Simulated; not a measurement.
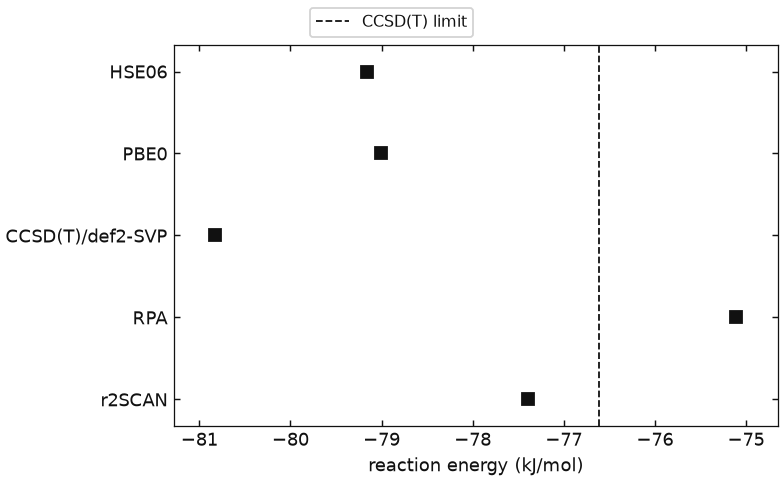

Electronic reaction energy of CH₇HfNO₃ (C[O][Hf]([NH2])([OH])[OH]) + CH₇BOSSi (CSBO[SiH3]) → C₂H₈HfO₃S (C[O][Hf]([OH])([OH])[S]C) + BSiNH₆O (NBO[SiH3]) (SMILES in brackets) at several levels (functionals in def2-TZVPP unless a basis is named), isolated molecules at PBE0-D4 triple-zeta geometries, minima by their frequencies, no zero-point or thermal terms. The line is frozen-core CCSD(T) at the basis limit (MP2 extrapolated from triple and quadruple zeta, plus CCSD(T) less MP2 in a smaller set). RPA holds a correlation term that converges slowly with the basis, so part of the distance to the limit is basis error. The distance of CCSD(T)/def2-SVP to the limit includes basis error. Core potentials past Kr.

### What do zero-point energy and temperature add?

Zero-point change 6.4 kJ/mol; at 298.15 K and 1 bar the CCSD(T) limit plus thermal terms gives an enthalpy of reaction of −70.1 and a free energy of −71.6 kJ/mol (harmonic PBE0-D4 modes, ideal gas).

### What range do the values span, the line included?

From −80.8 kJ/mol (CCSD(T)/def2-SVP) to −75.1 kJ/mol (RPA).

Known limits of this run: outer-core shells are correlated without core-valence functions, which makes the correlated values less sure; spin-orbit coupling is left out, and with Hf it can shift these values; one conformer of each flexible molecule.
